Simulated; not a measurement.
Single-point calculation, with input and output: Si$_{3}$O

- system: Si$_{3}$O (R-3c, 8 atoms in the cell)
- method: DFT, PBE, plane waves, PAW, spin-polarised

Figures and captions count atoms from 1; the log counts them from 0 in places.

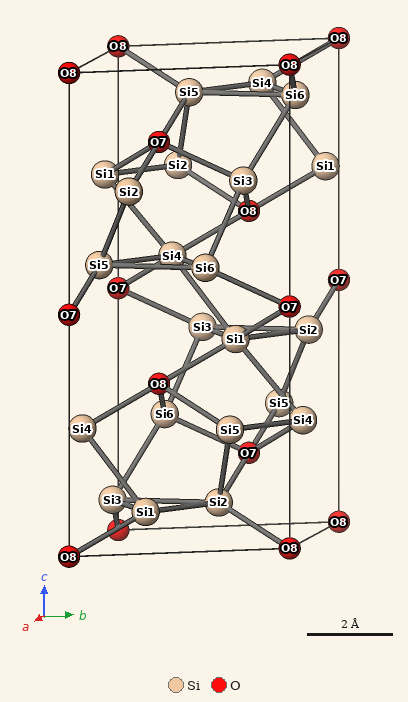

Fig. 1: The structure as given in the input (ball-and-stick view of the cell 3 times as large as that of the calculation, set on its symmetry axes, seen slightly off an axis; atoms are numbered from 1 in the order of the input).

## Input
```yaml
crystal:
  lattice:
    - [2.7538307694, 1.589924936, 3.8611984584]
    - [-2.7538307694, 1.589924936, 3.8611984584]
    - [0.0, -3.179849872, 3.8611984584]
  atoms:
    - { symbol: Si, position: [0.0207331487, 0.4792668513, 0.75], spin: 0.2 }
    - { symbol: Si, position: [0.75, 0.0207331487, 0.4792668513], spin: 0.2 }
    - { symbol: Si, position: [0.4792668513, 0.75, 0.0207331487], spin: 0.2 }
    - { symbol: Si, position: [0.9792668513, 0.5207331487, 0.25], spin: 0.2 }
    - { symbol: Si, position: [0.25, 0.9792668513, 0.5207331487], spin: 0.2 }
    - { symbol: Si, position: [0.5207331487, 0.25, 0.9792668513], spin: 0.2 }
    - { symbol: O, position: [0.5, 0.5, 0.5], spin: 0.2 }
    - { symbol: O, position: [0.0, 0.0, 0.0], spin: 0.2 }
basis:
  ecutwfc: 420
kpoints:
  mp_grid: { grid: [12, 12, 12] }
hamiltonian:
  xc: pbe
scf:
  occupations: { method: fermi_dirac, width: 0.15 }
  convergence: { dr2_threshold: 0.0001 }
output:
  forces: true
  eigenvalues: true
  stress: true
magnetization:
  spin_polarized: true
```

Machine: 2 threads of Intel Xeon @ 2.50GHz (Skylake/Cascade Lake), 32 GiB of memory available, shared host.

Launch command:
```bash
dft run input.yaml --threads 2 --pin off --max-ram 7168MiB --backend cpu --events-out ev --progress --plain --runs-dir out
```

## What the program printed
```
Warning: scf.convergence.dr2_threshold = 1e-4 eV is looser than this run's default, which is 1e-7 eV or tighter. The error in the forces grows as the threshold's square root, so leave the key out unless less accurate forces are enough
Warning: output.stress: scf.convergence.dr2_threshold = 1e-4 eV is looser than the 8e-10 eV advised for a printed stress (1e-10 eV for each atom of the cell: 8). What an SCF threshold leaves in a stress goes as its square root, and in the free energy as the threshold itself, and one threshold admits the most on a small cell: of the crystals measured, under no hybrid functional and no lock of the moments, on runs that ended without the residual-converged pass, on stresses that held no estimate of that error, the worst erred by over 100 MPa in a component at 1e-7 eV an atom and by under 5 at 1e-10. Set scf.convergence.dr2_threshold to 8e-10 eV or tighter. The threshold is an SCF's pass mark: one that does not reach it within its budget of iterations ends unconverged, or closes short of it on a stop that the run arms, and scf.convergence.dr2_threshold's page says what that costs each kind of run
band count auto-derived: 28 (N_el = 36.0; filled up to band 18; 27 by the electrons, moments and atoms)
Engine: dft, x86_64-unknown-linux-gnu
Pseudopotentials: kind: paw
Pseudopotential: Si, paw, valence charge 4, recommended cutoff 420 eV (normal), Si.paw
Pseudopotential: O, paw, valence charge 6, recommended cutoff 420 eV (normal), O.paw
Functional definition: PBE
  parameter kappa = 0.804
  parameter beta = 0.06672455060314922
  exchange = pbe_x(kappa = kappa, mu = beta*pi^2/3)
  correlation = pbe_c(beta = beta)
Crystal: 8 atoms, lattice volume = 101.435 Å³
Basis set: ecut = 420 eV, 2005 PW (Γ), exchange–correlation on 72×72×72 points (8 copies of the dense FFT grid, shifted against one another)
Bands: 28, of which v1, the nominal top of the filled ones, is band 18 counted from 1 (17 counted from 0)
Symmetry: 12 space group operations
Space group: R-3c (ITA 167), of the structure as read, at distance tolerance 4.7e-5 Å
Magnetic group: BNS 167.103 (UNI 1333), of the structure as read, at distance tolerance 4.7e-5 Å
k-points: 189 of 1728
Non-local potential: Si, projectors of the file, l = 0: 2, l = 1: 2, l = 2: 2
Non-local potential: O, projectors of the file, l = 0: 2, l = 1: 2, l = 2: 1
PAW form: soft (Blöchl's): semilocal exchange-correlation on the pseudo side does not see the compensation charge
PAW one-centre angular grid: Si, 110 points (default); XC on 64 Gauss nodes
PAW one-centre angular grid: O, 110 points (default); XC on 64 Gauss nodes
Initial density: superposition of atomic densities (chi_scale 0.1, normalization cell, long waves kept (reshape's long-wave potential 0.06 eV rms))
Starting moments: Σ|m| = 1.6 μB on 8 of 8 sites
Initial wavefunctions: pseudopotential atomic-orbital guess
Functional: x = pbe(κ = 0.804, μ = 0.2195149727645171), c = pbe(β = 0.06672455060314922)
SCF iter   1: F=—  HF=-4946.550713 eV  |F-HF|=—  |Δ(HF+E_count)|=         —  Δρ=5.95e-2 (↑5.95e-2 ↓4.99e-2)  dr2=1.73e1  dr2_m=6.54e-2  M=0.338 μB ∫|m|=0.338 μB  β_m=0.30  ethr=3.10e-3  ⟨swp⟩=6.3  Hψ=55748  notcnv=0
preconditioner: auto → Kerker (q_TF=auto, 2.296 Å⁻¹)  [metal: Δε(μ)=0.003 eV  Ē_g=9.935 eV  σ=0.150 eV  W_gap=0.01  n_scr=20 (ndim 8)  ℏωp=22.1 eV  f_vac=0.000  D(μ)=2.80/eV (n_scr^D=14)]
spin=Collinear: Kerker preconditioning applied to the charge; magnetization (m = ρ↑ − ρ↓) channel mixes plain (no charge-response kernel on spin).
SCF iter   2: F=—  HF=-4944.079712 eV  |F-HF|=—  |Δ(HF+E_count)|=    2.47e0  Δρ=1.93e-2 (↑1.93e-2 ↓1.84e-2)  dr2=2.47e0  dr2_m=3.62e-2  M=0.273 μB ∫|m|=0.273 μB  β_m=0.30  ethr=3.10e-3  ⟨swp⟩=3.0  Hψ=26497  notcnv=0  defer=1
SCF iter   3: F=—  HF=-4943.721757 eV  |F-HF|=—  |Δ(HF+E_count)|=   3.58e-1  Δρ=1.43e-2 (↑1.29e-2 ↓1.43e-2)  dr2=1.05e0  dr2_m=2.08e-2  M=0.225 μB ∫|m|=0.226 μB  β_m=0.30  ethr=3.10e-3  ⟨swp⟩=1.4  Hψ=11839  notcnv=0  defer=1
SCF iter   4: F=—  HF=-4943.405716 eV  |F-HF|=—  |Δ(HF+E_count)|=   3.16e-1  Δρ=4.68e-3 (↑4.68e-3 ↓4.14e-3)  dr2=1.51e-2  dr2_m=1.19e-2  M=0.190 μB ∫|m|=0.190 μB  β_m=0.30  ethr=2.91e-3  ⟨swp⟩=3.8  Hψ=22969  notcnv=0  defer=1
SCF iter   5: F=—  HF=-4943.411496 eV  |F-HF|=—  |Δ(HF+E_count)|=   5.78e-3  Δρ=3.47e-3 (↑3.34e-3 ↓3.47e-3)  dr2=8.25e-3  dr2_m=7.52e-3  M=0.152 μB ∫|m|=0.152 μB  β_m=0.30  ethr=4.18e-5  ⟨swp⟩=1.1  Hψ=12220  notcnv=0  defer=2
SCF iter   6: F=—  HF=-4943.415884 eV  |F-HF|=—  |Δ(HF+E_count)|=   4.39e-3  Δρ=2.35e-3 (↑2.24e-3 ↓2.35e-3)  dr2=1.25e-4  dr2_m=4.78e-3  M=0.121 μB ∫|m|=0.122 μB  β_m=0.30  ethr=2.29e-5  ⟨swp⟩=2.0  Hψ=17349  notcnv=0  defer=2
SCF iter   7: F=—  HF=-4943.417782 eV  |F-HF|=—  |Δ(HF+E_count)|=   1.90e-3  Δρ=1.85e-3 (↑1.81e-3 ↓1.85e-3)  dr2=6.20e-5  dr2_m=3.07e-3  M=0.097 μB ∫|m|=0.098 μB  β_m=0.30  ethr=3.46e-7  ⟨swp⟩=2.2  Hψ=17085  notcnv=0  defer=2
Mixer restart at iter 7: flushing history
spin-set hold released at iteration 7 (site moments contracting): the magnetisation degrees of freedom join the quasi-Newton model from the next iteration; the mixer history was flushed
SCF iter   8: F=—  HF=-4943.418974 eV  |F-HF|=—  |Δ(HF+E_count)|=   1.19e-3  Δρ=1.49e-3 (↑1.46e-3 ↓1.49e-3)  dr2=3.56e-5  dr2_m=2.00e-3  M=0.078 μB ∫|m|=0.079 μB  β_m=0.53  ethr=1.72e-7  ⟨swp⟩=5.5  Hψ=43885  notcnv=0
SCF iter   9: F=—  HF=-4943.420961 eV  |F-HF|=—  |Δ(HF+E_count)|=   1.99e-3  Δρ=3.54e-4 (↑3.47e-4 ↓3.54e-4)  dr2=6.94e-7  dr2_m=1.14e-4  M=0.017 μB ∫|m|=0.020 μB  β_m=0.82  ethr=9.88e-8  ⟨swp⟩=6.9  Hψ=46903  notcnv=0
SCF iter  10: F=—  HF=-4943.421066 eV  |F-HF|=—  |Δ(HF+E_count)|=   1.05e-4  Δρ=5.18e-5 (↑5.18e-5 ↓4.56e-5)  dr2=8.15e-8  dr2_m=2.19e-6  M=0.000 μB ∫|m|=0.003 μB  β_m=0.91  ethr=1.93e-9  ⟨swp⟩=6.0  Hψ=42717  notcnv=0
SCF iter  11: F=—  HF=-4943.421069 eV  |F-HF|=—  |Δ(HF+E_count)|=   3.21e-6  Δρ=1.31e-5 (↑8.74e-6 ↓1.31e-5)  dr2=3.72e-7  dr2_m=2.16e-8  M=-0.000 μB ∫|m|=0.000 μB  β_m=0.89  ethr=2.26e-10  ⟨swp⟩=4.2  Hψ=35144  notcnv=0
SCF iter  12: F=—  HF=-4943.421069 eV  |F-HF|=—  |Δ(HF+E_count)|=   6.02e-9  Δρ=8.78e-6 (↑8.78e-6 ↓6.83e-6)  dr2=1.98e-7  dr2_m=6.65e-9  M=-0.000 μB ∫|m|=0.000 μB  β_m=0.77  ethr=2.26e-10  ⟨swp⟩=2.6  Hψ=24000  notcnv=0
SCF iter  13: F=—  HF=-4943.421069 eV  |F-HF|=—  |Δ(HF+E_count)|=   1.78e-8  Δρ=4.29e-6 (↑4.29e-6 ↓3.93e-6)  dr2=5.43e-8  dr2_m=1.01e-9  M=-0.000 μB ∫|m|=0.000 μB  β_m=0.88  ethr=2.26e-10  ⟨swp⟩=2.0  Hψ=13857  notcnv=0
SCF iter  14: F=—  HF=-4943.421069 eV  |F-HF|=—  |Δ(HF+E_count)|=   3.14e-9  Δρ=3.78e-7 (↑3.78e-7 ↓3.15e-7)  dr2=6.07e-11  dr2_m=9.20e-11  M=-0.000 μB ∫|m|=0.000 μB  β_m=0.86  ethr=1.51e-10  ⟨swp⟩=2.0  Hψ=16998  notcnv=0
SCF iter  15: F=-4943.421069 eV  HF=-4943.421069 eV  |F-HF|=3.00e-11  |Δ(HF+E_count)|=  5.55e-10  Δρ=2.14e-7 (↑2.14e-7 ↓1.45e-7)  dr2=5.24e-11  dr2_m=6.14e-12  M=-0.000 μB ∫|m|=0.000 μB  ethr=1.00e-12  ⟨swp⟩=1.4  Hψ=12474  notcnv=0
SCF 1 converged in 15 iterations: F = -4943.421069 eV  dr2 = 5.24e-11
  greatest PAW one-centre occupation: 0.888 electrons in one spin orbital (limit 2), on the O atom at site 6 (counted from 0), in its partial waves of l = 0
```

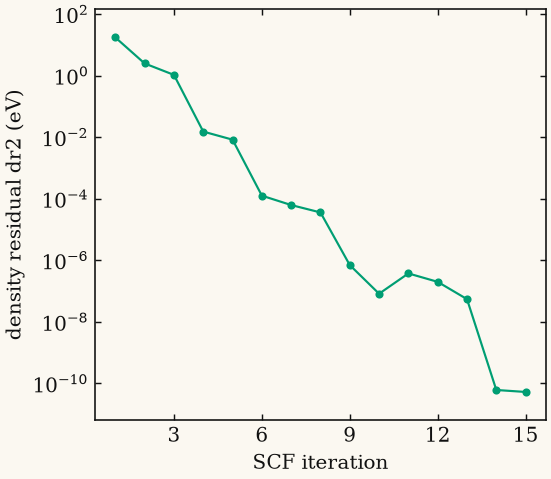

Fig. 2: Convergence of the self-consistent field: density residual dr2 against the SCF iteration. The residual comes down, with one marked jump up, by a factor of about 5, at step 11.

```
WARN: the starting moments were not kept: the SCF closed with an absolute magnetisation of 3.6e-5 μB, where they sum to 1.6 μB in size (8 sites). That is at most 0.1 of that sum. Measured as dr2_m measures the in/out step, that magnetisation stands 2.0e-10 eV from none, at or under the dr2_threshold of 1.0e-4 eV: it is no larger than a step whose dr2_m would equal this threshold. The system may hold no moment; this SCF shows only that its start led to no more than that. To try another start: raise the starting moments (crystal.atoms[].spin, magnetization.per_species, magnetization.initial_magnetization, or on a non-collinear deck that types none of these the spinor_matrix: blocks that start its atoms; where the total moment is fixed, keep their sum and leave initial_magnetization as it is; typed ones take the place of any that the run laid by itself, positive ones on a crystal's lanthanoids without a Hubbard term where scf.initial_density.shell_occupations: [] is typed) or, if the notice of its spin-set hold's release reads "site moments contracting" or "site moments show no strong build", lengthen the hold (scf.mixing.spin_hold: { on: { confirm: 4 } }). Each may lead to a state that holds a moment. A second SCF, from the converged charge density, with the starting moments and any scf.initial_density.shell_occupations laid on it anew, would have followed, and was not run: the deck does not ask for one (magnetization.retry_lost_moments is false, the default). To let it run, set magnetization.retry_lost_moments: true and run the deck again, where that key's refused combinations let it; where memory then withholds it, that run's warning says so.
SCF converged after 15 iterations
Magnetization: -0.0000 μB (18.0000 up, 18.0000 down)
Absolute magnetization: 0.0000 μB (∫|ρ↑−ρ↓|, with the PAW one-centre terms)
Spin contamination: 0.0000 ħ² per cell (⟨S²⟩ above its minimum at these occupations)
Per-site moments (μB) at R_I (Å): [(-7.375825251683613e-7, 0.927358084106663), (-7.375825252124879e-7, 0.927358084106663), (-7.375825252204281e-7, 0.927358084106663), (-7.375825251773564e-7, 0.927358084106663), (-7.375825252084322e-7, 0.927358084106663), (-7.375825252011373e-7, 0.927358084106663), (5.033680293749532e-6, 0.927358084106663), (5.0336802937708256e-6, 0.927358084106663)]
Free energy (F): -4943.421069 eV
Harris-Foulkes:  -4943.421069 eV  (|F-HF|=3.00e-11)
Internal energy: -4943.172338 eV  (E = F + TS)
E sigma→0 (E₀):  -4943.296704 eV
Entropy (-TS):   -0.248731 eV (-31.091 meV/atom)
Fermi energy:    10.557617 eV
--- Per-component energies (eV) ---
  E_band       = 117.436764
  E_kinetic    = 595.236864
  E_local      = -785.716662  (includes V_loc(G=0)·N_el)
  E_nonlocal   = 246.955441
  E_hartree    = 308.013387
  E_xc         = -482.826369
  E_vxc        = -474.419258  (∫ρ·V_xc dr)
  E_paw        = -3387.072362  (= ΣΔE_a)
  E_vpaw       = -80.650776  (= ΣTr[D̂ρ^β])
  E_aug_tail   = 0.004586  (compensation charges beyond the density's cutoff)
  E_ewald      = -1437.767224
  E_smearing   = -0.248731  (= −TS)
  E_closure    = 0.000000  (closes the sum)
  Σ components = -4943.421069   (vs F -4943.421069, Δ=0.00e0)
--- Forces (eV/Å), atoms counted from 1 ---
  atom   1  Si     0.00001967    -0.00000000    -0.00000000
  atom   2  Si    -0.00000983     0.00001703    -0.00000000
  atom   3  Si    -0.00000983    -0.00001703     0.00000000
  atom   4  Si    -0.00001967     0.00000000     0.00000000
  atom   5  Si     0.00000983    -0.00001703     0.00000000
  atom   6  Si     0.00000983     0.00001703    -0.00000000
  atom   7  O      0.00000000     0.00000000     0.00000000
  atom   8  O      0.00000000     0.00000000    -0.00000000
  max |Σ_I F_I| component: 2.66e-17 eV/Å
--- Stress (GPa, compression-positive) ---
        1.998133       0.000000       0.000000
       -0.000000       1.998133       0.000000
        0.000000       0.000000       1.997414
  P = ⅓ Tr σ = 1.9979 GPa (19.979 kbar)
--- Band table (eV; the first three rows and the last of 378) ---
  k-point 0 ↑: bands = ["-9.6883", "-9.0684", "-1.5358", "1.7289", "1.7289", "2.7370", "2.7370", "3.1710", "3.4968", "3.4968", "3.9906", "4.8483", "5.3535", "6.5191", "6.5191", "9.5410", "9.5410", "10.5009", "11.0213", "11.0213", "12.4212", "12.9565", "13.7134", "13.7134", "14.2274", "16.0756", "17.4117", "17.4117"]
  k-point 1 ↑: bands = ["-9.6754", "-9.0764", "-1.5428", "1.4304", "1.6846", "2.5277", "2.8620", "3.3789", "3.5778", "3.7893", "3.9439", "4.7346", "5.5215", "6.5916", "6.6671", "8.9946", "9.6013", "10.7923", "10.9173", "11.0444", "12.4820", "12.6931", "13.5639", "13.8037", "14.4868", "16.4971", "16.9954", "17.3326"]
  k-point 2 ↑: bands = ["-9.6378", "-9.1003", "-1.5544", "0.8035", "1.6066", "2.5408", "3.1388", "3.1746", "3.7846", "3.8023", "4.5238", "4.7200", "5.9650", "6.7202", "6.9883", "8.1461", "9.7417", "10.2976", "10.9070", "11.5830", "12.1538", "12.6731", "13.3613", "14.0127", "15.0255", "16.2675", "17.0284", "17.3224"]
  k-point 188 ↓: bands = ["-9.3115", "-9.3115", "-0.6631", "-0.6631", "1.4055", "1.4055", "1.4055", "1.4055", "5.6280", "5.6280", "6.3317", "6.3317", "6.3317", "6.3317", "7.7822", "7.7822", "11.2454", "11.2454", "11.2454", "11.2454", "14.3898", "14.3898", "14.3898", "14.3898", "14.4006", "14.4006", "16.2408", "16.2408"]
```

## Results in brief

- outcome: converged
- space group (tolerance 0.01 Å): R-3c (167)
- electrons treated: 36
- free energy: −4943.4211 eV
- Fermi energy: 10.558 eV
- gap on the k-point mesh: none (metallic)
- net moment of the cell: 0.00 μB
- integrated absolute moment: 0.00 μB
- pressure: 2.00 GPa
- largest force (length of the vector): under 0.001 eV/Å
- wall time: 55 s (CPU time 1.8 min)
- peak memory: 0.98 GiB

## Remarks

Settings chosen away from the usual ones: scf.convergence.dr2_threshold set to 0.0001; magnetization set to {"spin_polarized": true}. These settings are looser than, or depart from, a standard set-up, so the numbers are not reference values for this system. Results for this metal are sensitive to the k-point mesh. The program warns: the SCF threshold is loose for the printed forces; some starting moments were not kept; the SCF threshold is looser than advised for the printed stress.
